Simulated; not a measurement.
# Tc of Cs (Im-3m) from its phonons

What Tc do the phonons of Cs (Im-3m) give, and how does it depend on μ*? The cell shown first is a relaxed one, from steps not shown here.

Program: an electronic-structure code. Level of theory: DFT PBE, scalar-relativistic, plane waves, PseudoDojo norm-conserving pseudopotentials, in the first sound run; inputs show where later runs differ. Results are calculated unless marked as measured.

## Step 1: The cell after earlier relaxation steps

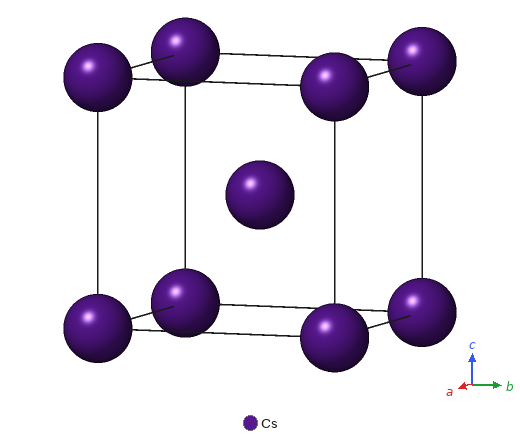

The cell as given, slightly off an axis (caesium purple). This picture shows the conventional cell, with its axes. Some periodic images of atoms are drawn too.

## Step 2: Coupling and resistivity: PseudoDojo files

The run that gives the couplings also evaluates McMillan's and Allen and Dynes's formulas and, where asked, the Eliashberg equations, over a range of μ*.

input.yaml

```yaml
crystal:
  lattice:
    - [-3.0795549609, 3.0795549609, 3.0795549609]
    - [3.0795549609, -3.0795549609, 3.0795549609]
    - [3.0795549609, 3.0795549609, -3.0795549609]
  atoms:
    - { symbol: Cs, position: [0.0, 0.0, 0.0] }
kpoints:
  mp_grid: { grid: [12, 12, 12] }
hamiltonian:
  xc: pbe
  pseudopotentials: { kind: nc, accuracy: standard }
scf:
  occupations: { method: methfessel_paxton, width: 0.2 }
output:
  eigenvalues: true
phonons:
  method: dfpt
  qmesh: [3, 3, 3]
  temperatures: { t_max: 1000, t_step: 50 }
  qpath:
    path:
      - [[0.0, 0.0, 0.0], [0.5, -0.5, 0.5], [0.0, 0.0, 0.5], [0.0, 0.0, 0.0], [0.25, 0.25, 0.25], [0.5, -0.5, 0.5]]
      - [[0.25, 0.25, 0.25], [0.0, 0.0, 0.5]]
    npoints: 6
  electrical_resistivity:
    mesh: [16, 16, 16]
    temperatures: [20.0, 50.0, 80.0, 100.0, 150.0, 200.0, 273.0, 300.0, 400.0, 500.0, 600.0, 800.0]
  superconductivity: { mesh: [16, 16, 16], eliashberg_equations: false }
```

The run is started by

```
$ dft run input.yaml --threads 16 --pin off --max-ram 92160MiB --backend cuda --events-out ev --progress --plain --runs-dir out --max-vram 78GiB
```

Numbers of over 12 decimals in the logs are rounded to 6 here.

The log of the run:

```text
Engine: dft, aarch64-unknown-linux-gnu
Pseudopotentials: kind: nc
Pseudopotential: Cs, nc, valence charge 9, recommended cutoff 680.284656 eV (normal), Cs.nc.paw (PseudoDojo's, or run here from an input of PseudoDojo's; its table is named by hamiltonian.pseudopotentials.accuracy)
Functional definition: PBE
  parameter kappa = 0.804
  parameter beta = 0.066725
  exchange = pbe_x(kappa = kappa, mu = beta*pi^2/3)
  correlation = pbe_c(beta = beta)
[...]
Crystal: 1 atoms, lattice volume = 116.822 Å³
Basis set: ecut = 680.284656 eV, 4729 PW (Γ), exchange–correlation on 96×96×96 points (8 copies of the dense FFT grid, shifted against one another)
Bands: 9, of which v1, the nominal top of the filled ones, is band 5 counted from 1 (4 counted from 0)
Symmetry: 48 space group operations
k-points: 72 of 1728
Non-local potential: Cs, projectors of the file, l = 0: 2, l = 1: 2, l = 2: 2, l = 3: 2
Initial density: superposition of atomic densities (chi_scale 0.1, normalization cell)
Initial wavefunctions: pseudopotential atomic-orbital guess
[...]
Functional: x = pbe(κ = 0.804, μ = 0.219515), c = pbe(β = 0.066725)
SCF iter   1: F=—  HF=-636.112089 eV  |F-HF|=—  |Δ(HF+E_count)|=         —  Δρ=2.13e-3  dr2=1.90e-2  ethr=3.10e-3  ⟨swp⟩=6.2  Hψ=5560  notcnv=0
preconditioner: auto → Kerker (q_TF=auto, 1.780 Å⁻¹)  [metal: Δε(μ)=0.054 eV  Ē_g=2.688 eV  σ=0.200 eV  W_gap=0.22  n_scr=12 (ndim 8)  ℏωp=3.4 eV  f_vac=0.000  D(μ)=1.47/eV (n_scr^D=12)]
SCF iter   2: F=—  HF=-636.109167 eV  |F-HF|=—  |Δ(HF+E_count)|=   2.92e-3  S|Δr|=    0.00e0  Δρ=1.42e-3  dr2=9.66e-3  ethr=2.11e-4  ⟨swp⟩=1.1  Hψ=1231  notcnv=0
[...]
SCF iter   9: F=-636.107761 eV  HF=-636.107761 eV  |F-HF|=6.82e-13  |Δ(HF+E_count)|=  5.98e-11  S|Δr|=    0.00e0  Δρ=2.62e-8  dr2=9.23e-13  ethr=1.00e-12  ⟨swp⟩=9.7  Hψ=5364  notcnv=0
SCF 1 converged in 9 iterations: F = -636.107761 eV  dr2 = 9.23e-13
[...]
NSCF: frozen V_eff on 72 k-points, pencils in batches of 32, up to order 36
WARN: eigensolver did not converge in 2 slots of this pass, the one above among them; of largest residual over every band (k=45): 1 band(s) unlocked (lowest unlocked band 8, counted from 0; max residual 1.37e-5 eV among the unlocked bands, 1.37e-5 eV over every band); of lowest unlocked band (k=45): band 8
[...]
NSCF: frozen V_eff on 72 k-points
[...]
DFPT response loops at q = (0, 0, 0) (fractional): preconditioner auto → Kerker (q_TF=auto, 1.780 Å⁻¹) (partly filled bands, converged f_vac=0.000); β = 1.00, the filter's whole step (`scf.mixing.beta` (0.50) is not read by the response loops under this deck's `scf.mixing.preconditioner`; to damp them name `kerker` or `kerker_dos`, under which they read `scf.mixing.beta`, and type it under 1.00, their step now; both keys bind the ground state too); Anderson in place of MSR1; while a model of the screening serves, it and β = 1 on shorter waves in the place of filter and β
[...]
NSCF: frozen V_eff on 72 k-points
[...]
DFPT response loops at q = (0, 0, 0.333333) (fractional): mixed as the last ones told, above
[...]
DFPT response loops at q = (0, 0.333333, 0.333333) (fractional): mixed as the last ones told, above
[...]
DFPT response loops at q = (0.333333, 0.333333, -0.333333) (fractional): mixed as the last ones told, above
[...]
SCF iter   1: F=—  HF=-636.112089 eV  |F-HF|=—  |Δ(HF+E_count)|=         —  Δρ=2.13e-3  dr2=1.90e-2  ethr=3.10e-3  ⟨swp⟩=6.2  Hψ=5560  notcnv=0
SCF iter   2: F=—  HF=-636.109167 eV  |F-HF|=—  |Δ(HF+E_count)|=   2.92e-3  S|Δr|=    0.00e0  Δρ=1.42e-3  dr2=9.66e-3  ethr=2.11e-4  ⟨swp⟩=1.1  Hψ=1231  notcnv=0
SCF iter   3: F=—  HF=-636.107495 eV  |F-HF|=—  |Δ(HF+E_count)|=   1.67e-3  S|Δr|=    0.00e0  Δρ=5.45e-4  dr2=7.60e-4  ethr=1.07e-4  ⟨swp⟩=2.3  Hψ=907  notcnv=0
SCF iter   4: F=—  HF=-636.107751 eV  |F-HF|=—  |Δ(HF+E_count)|=   2.56e-4  S|Δr|=    0.00e0  Δρ=1.84e-4  dr2=2.23e-5  ethr=8.44e-6  ⟨swp⟩=2.4  Hψ=943  notcnv=0
SCF iter   5: F=—  HF=-636.107781 eV  |F-HF|=—  |Δ(HF+E_count)|=   2.95e-5  S|Δr|=    0.00e0  Δρ=2.58e-5  dr2=1.38e-6  ethr=2.47e-7  ⟨swp⟩=2.1  Hψ=955  notcnv=0
[...]
SCF 2 converged in 9 iterations: F = -636.107761 eV  dr2 = 9.27e-13
[...]
SCF converged after 9 iterations
[...]
Hall coefficient in a weak field at 20 K (a third of the trace): -6.840e-10 m³/C (as a tensor it moves by 15.0 % between the two finest meshes); by each state's relaxation time: -7.443e-10 m³/C; by a constant relaxation time: -6.412e-10 m³/C
  mean free path at 50 K (of a tensor a third of its trace): 69.1 nm by what each carries, 56.9 by the Fermi surface alone
  Hall coefficient in a weak field at 50 K (a third of the trace): -6.655e-10 m³/C (as a tensor it moves by 13.8 % between the two finest meshes); by each state's relaxation time: -7.071e-10 m³/C; by a constant relaxation time: -6.418e-10 m³/C
  mean free path at 80 K (of a tensor a third of its trace): 42.2 nm by what each carries, 35.0 by the Fermi surface alone
  Hall coefficient in a weak field at 80 K (a third of the trace): -6.643e-10 m³/C (as a tensor it moves by 13.3 % between the two finest meshes); by each state's relaxation time: -7.043e-10 m³/C; by a constant relaxation time: -6.405e-10 m³/C
  mean free path at 100 K (of a tensor a third of its trace): 33.6 nm by what each carries, 27.9 by the Fermi surface alone
  Hall coefficient in a weak field at 100 K (a third of the trace): -6.646e-10 m³/C (as a tensor it moves by 13.0 % between the two finest meshes); by each state's relaxation time: -7.043e-10 m³/C; by a constant relaxation time: -6.397e-10 m³/C
  mean free path at 150 K (of a tensor a third of its trace): 22.3 nm by what each carries, 18.5 by the Fermi surface alone
  Hall coefficient in a weak field at 150 K (a third of the trace): -6.663e-10 m³/C (as a tensor it moves by 12.3 % between the two finest meshes); by each state's relaxation time: -7.064e-10 m³/C; by a constant relaxation time: -6.380e-10 m³/C
  mean free path at 200 K (of a tensor a third of its trace): 16.8 nm by what each carries, 13.9 by the Fermi surface alone
  Hall coefficient in a weak field at 200 K (a third of the trace): -6.680e-10 m³/C (as a tensor it moves by 11.8 % between the two finest meshes); by each state's relaxation time: -7.089e-10 m³/C; by a constant relaxation time: -6.364e-10 m³/C
  mean free path at 273 K (of a tensor a third of its trace): 12.3 nm by what each carries, 10.2 by the Fermi surface alone
  Hall coefficient in a weak field at 273 K (a third of the trace): -6.687e-10 m³/C (as a tensor it moves by 11.7 % between the two finest meshes); by each state's relaxation time: -7.113e-10 m³/C; by a constant relaxation time: -6.338e-10 m³/C
  mean free path at 300 K (of a tensor a third of its trace): 11.3 nm by what each carries, 9.28 by the Fermi surface alone
  Hall coefficient in a weak field at 300 K (a third of the trace): -6.685e-10 m³/C (as a tensor it moves by 11.2 % between the two finest meshes); by each state's relaxation time: -7.118e-10 m³/C; by a constant relaxation time: -6.328e-10 m³/C
  mean free path at 400 K (of a tensor a third of its trace): 8.52 nm by what each carries, 7.02 by the Fermi surface alone
  Hall coefficient in a weak field at 400 K (a third of the trace): -6.675e-10 m³/C (as a tensor it moves by 11.1 % between the two finest meshes); by each state's relaxation time: -7.133e-10 m³/C; by a constant relaxation time: -6.288e-10 m³/C
  mean free path at 500 K (of a tensor a third of its trace): 6.88 nm by what each carries, 5.66 by the Fermi surface alone
  Hall coefficient in a weak field at 500 K (a third of the trace): -6.649e-10 m³/C (as a tensor it moves by 10.7 % between the two finest meshes); by each state's relaxation time: -7.132e-10 m³/C; by a constant relaxation time: -6.246e-10 m³/C
  mean free path at 600 K (of a tensor a third of its trace): 5.79 nm by what each carries, 4.76 by the Fermi surface alone
  Hall coefficient in a weak field at 600 K (a third of the trace): -6.612e-10 m³/C (as a tensor it moves by 10.2 % between the two finest meshes); by each state's relaxation time: -7.118e-10 m³/C; by a constant relaxation time: -6.201e-10 m³/C
  mean free path at 800 K (of a tensor a third of its trace): 4.43 nm by what each carries, 3.63 by the Fermi surface alone
  Hall coefficient in a weak field at 800 K (a third of the trace): -6.510e-10 m³/C (as a tensor it moves by 9.0 % between the two finest meshes); by each state's relaxation time: -7.059e-10 m³/C; by a constant relaxation time: -6.111e-10 m³/C
  the resistivity times a path that all electrons share, by the Fermi surface of the deck's mesh alone (a third of the trace): 2.996e-15 Ω·m²
  not converged in the mesh (λ; λ_tr; the resistivity at 200 K by 2.92 %; the resistivity at 273 K by 3.49 %; the resistivity at 300 K by 3.89 %; the resistivity at 400 K by 4.14 %; the resistivity at 500 K by 4.67 %; the resistivity at 600 K by 4.96 %; the resistivity at 800 K by 5.92 %): between neighbouring meshes, the two finest first, λ moves by 3.11 % and 175.33 %, λ_tr by 1.69 % and 178.89 % and the resistivity by up to 5.92 % and 47.53 %; an estimate, no bound, puts it up to 7.9e-7 % above the Boltzmann equation's exact value after up to 4 iterations (at most 30 are made, fewer where the estimate is under 1.0e-6 % of each spin channel's own resistivity)
  vibrations of 27 cells: unjudged by the run; compare a larger repeat
  the changes of the potential over all sites missed a rigid shift's by 0.00 % (the site terms' by 0.00 %)
--- Superconductivity: potentials and phonons of a 3×3×3 supercell ---
  pairing by harmonic phonons, in the closed forms alone; spin fluctuations are left out, and so is spin–orbit coupling
           mesh         λ    ħω_log (meV)  μ* declared at (meV)
       16×16×16    0.2370           1.474                2.242
          8×8×8    0.2296           1.530                2.315
          4×4×4    0.6323           1.144                1.954
  λ by the species' shares of the modes' patterns: Cs 0.2370
  transition temperature on the deck's mesh (K), isotropic and anisotropic, restricted to the Fermi surface (FSR) and over the full bandwidth (FBW), and the last with the density of states resolved in a narrower window:
        μ*   McMillan   Allen–Dynes      iso. FSR      iso. FBW    aniso. FSR    aniso. FBW  narrow window
      0.08      0.002         0.002             -             -             -             -              -
      0.10      0.000         0.000             -             -             -             -              -
      0.12      0.000         0.000             -             -             -             -              -
      0.13      0.000         0.000             -             -             -             -              -
      0.14      0.000         0.000             -             -             -             -              -
      0.16      0.000         0.000             -             -             -             -              -
      0.20      0.000         0.000             -             -             -             -              -
  not judged without the Eliashberg equations: between neighbouring meshes, the two finest first, λ moves by 3.11 % and 175.33 %
  vibrations of 27 cells: unjudged by the run; compare a larger repeat
  the changes of the potential over all sites missed a rigid shift's by 0.00 % (the site terms' by 0.00 %)
```

Elapsed: 36 s, on 1 × NVIDIA GB200 with 16 threads of Arm Neoverse V2, shared host; peak memory 4.7 GiB.

Numbers from this step:

```
volume per atom                                                                : 116.8 Å³/atom
metallic on mesh                                                               : yes
gap on the k-mesh                                                              : 0 eV
zero-point energy                                                              : 0.004148 eV/cell
share of imaginary modes in the plain interpolation between solved wavevectors : 0
highest frequency, solved or plainly interpolated                              : 35.3 cm⁻¹
Debye temperature (second moment)                                              : 44 K
resistivity at 300 K                                                           : 32.27 μΩ cm
coupling constant λ                                                            : 0.237
density of states at the Fermi level                                           : 0.6796 states/eV a spin and cell
log mean phonon energy ħω_log                                                  : 1.474 meV
transport coupling constant λ_tr                                               : 0.2795, 0.2795, 0.2795 (xx, yy, zz)
Drude plasma energy                                                            : 3.043, 3.043, 3.043 eV (xx, yy, zz)
resistivity times mean free path                                               : 29.96, 29.96, 29.96 × 10⁻¹⁶ Ω m² (xx, yy, zz)
second-moment phonon energy ħω₂                                                : 2.242 meV
coupling λ by branch                                                           : 0.137, 0.0422, 0.0575 (branches by rank of frequency)
```

An empty cell: under 1 mK by a formula, or no transition down to the floor of the Eliashberg search. Transition temperatures:

```
  μ*  McMillan Tc (K)  Allen–Dynes Tc (K)
0.08          0.00203             0.00205
 0.1                -                   -
0.12                -                   -
0.13                -                   -
0.14                -                   -
0.16                -                   -
 0.2                -                   -
```

## Step 3: Resistivity: finite displacements

Finite displacements in a supercell are the other road to force constants and couplings; here with the base functional.

This step: DFT PBE, scalar-relativistic, plane waves, PAW; PAW set soft_1.

input.yaml, as its differences from that of step 2:

```diff
@@ -11,3 +11,3 @@
   xc: pbe
-  pseudopotentials: { kind: nc, accuracy: standard }
+  pseudopotentials: { kind: paw, paw: { folder: soft_1 } }
 scf:
@@ -17,4 +17,4 @@
 phonons:
-  method: dfpt
-  qmesh: [3, 3, 3]
+  method: fd
+  supercell: [3, 3, 3]
   temperatures: { t_max: 1000, t_step: 50 }
```

The log of the run:

```text
[...]
Crystal: 27 atoms, lattice volume = 3154.188 Å³
Basis set: ecut = 420 eV, 61655 PW (Γ), exchange–correlation on 216×216×216 points (8 copies of the dense FFT grid, shifted against one another)
Bands: 243, of which v1, the nominal top of the filled ones, is band 122 counted from 1 (121 counted from 0)
Symmetry: 1296 space group operations
k-points: 8 of 64
[...]
SCF iter   1: F=—  HF=-153114.444323 eV  |F-HF|=—  |Δ(HF+E_count)|=         —  Δρ=7.21e-9  dr2=1.33e-12  ethr=1.00e-12  ⟨swp⟩=3.0  Hψ=4441  notcnv=0
[...]
SCF iter   2: F=-153114.444323 eV  HF=-153114.444323 eV  |F-HF|=5.82e-11  |Δ(HF+E_count)|=  5.82e-11  S|Δr|=    0.00e0  Δρ=4.27e-9  dr2=5.06e-13  ethr=1.00e-12  ⟨swp⟩=2.0  Hψ=2962  notcnv=0
SCF 1 converged in 2 iterations: F = -153114.444323 eV  dr2 = 5.06e-13
[...]
Symmetry: 8 space group operations
k-points: 13 of 64 (time reversal used)
[...]
iter 1 solved again at ethr=1.23e-9 eV; its pass at ethr=3.10e-3 eV (dr2=2.98e-6 eV) is discarded
[...]
SCF iter   7: F=-153114.444322 eV  HF=-153114.444322 eV  |F-HF|=2.91e-11  |Δ(HF+E_count)|=  2.91e-11  S|Δr|=    0.00e0  Δρ=4.65e-9  dr2=3.73e-12  ethr=1.00e-12  ⟨swp⟩=5.0  Hψ=10076  notcnv=0
SCF 2 converged in 7 iterations: F = -153114.444322 eV  dr2 = 3.73e-12
[...]
Crystal: 1 atoms, lattice volume = 116.822 Å³
Basis set: ecut = 420 eV, 2243 PW (Γ), exchange–correlation on 72×72×72 points (8 copies of the dense FFT grid, shifted against one another)
Bands: 9, of which v1, the nominal top of the filled ones, is band 5 counted from 1 (4 counted from 0)
[...]
SCF iter   1: F=—  HF=-5670.916909 eV  |F-HF|=—  |Δ(HF+E_count)|=         —  Δρ=6.34e-3  dr2=3.49e-2  ethr=3.10e-3  ⟨swp⟩=5.8  Hψ=4955  notcnv=0
[...]
SCF iter   7: F=—  HF=-5670.905345 eV  |F-HF|=—  |Δ(HF+E_count)|=   4.02e-7  S|Δr|=    0.00e0  Δρ=1.75e-6  dr2=4.99e-9  ethr=2.11e-9  ⟨swp⟩=2.6  Hψ=877  notcnv=0
[...]
SCF 3 converged in 9 iterations: F = -5670.905345 eV  dr2 = 1.99e-12
[...]
SCF converged after 2 iterations
[...]
vibrations of 27 cells: unjudged by the run; compare a larger repeat
[...]
--- Superconductivity: potentials and phonons of a 3×3×3 supercell ---
[...]
mesh         λ    ħω_log (meV)  μ* declared at (meV)
       16×16×16    0.2374           1.471                2.240
          8×8×8    0.2300           1.528                2.313
          4×4×4    0.6473           1.137                1.945
  λ by the species' shares of the modes' patterns: Cs 0.2374
[...]
0.08      0.002         0.002             -             -             -             -              -
      0.10      0.000         0.000             -             -             -             -              -
      0.12      0.000         0.000             -             -             -             -              -
      0.13      0.000         0.000             -             -             -             -              -
      0.14      0.000         0.000             -             -             -             -              -
      0.16      0.000         0.000             -             -             -             -              -
      0.20      0.000         0.000             -             -             -             -              -
[...]
vibrations of 27 cells: unjudged by the run; compare a larger repeat
[...]
```

Wall time 29 s (1 × NVIDIA GB200 with 16 threads); peak memory 4.5 GiB.

Numbers from this step:

- zero-point energy: 0.004149 eV/cell
- resistivity at 300 K: 32.38 μΩ cm
- coupling constant λ: 0.2374
- density of states at the Fermi level: 0.6806 states/eV a spin and cell
- log mean phonon energy ħω_log: 1.471 meV
- transport coupling constant λ_tr: 0.2803, 0.2803, 0.2803 (xx, yy, zz)
- Drude plasma energy: 3.042, 3.042, 3.042 eV (xx, yy, zz)
- resistivity times mean free path: 29.95, 29.95, 29.95 × 10⁻¹⁶ Ω m² (xx, yy, zz)
- second-moment phonon energy ħω₂: 2.24 meV
- coupling λ by branch: 0.138, 0.0423, 0.0572 (branches by rank of frequency)

An empty cell: under 1 mK by a formula, or no transition down to the floor of the Eliashberg search. Transition temperatures:

```
  μ*  McMillan Tc (K)  Allen–Dynes Tc (K)
0.08          0.00206             0.00208
 0.1                -                   -
0.12                -                   -
0.13                -                   -
0.14                -                   -
0.16                -                   -
 0.2                -                   -
```

[end of part 1 of 2]

[Logs are printed without paths, hosts, clocks, repeated set-up lines and the standing remarks that a program may print on its own settings, such as how far it seeks lower states.]

[Hosts, paths, dates, database ids (printed as entryN), source tags and the programs' standing remarks are cut or masked in the printed files.]
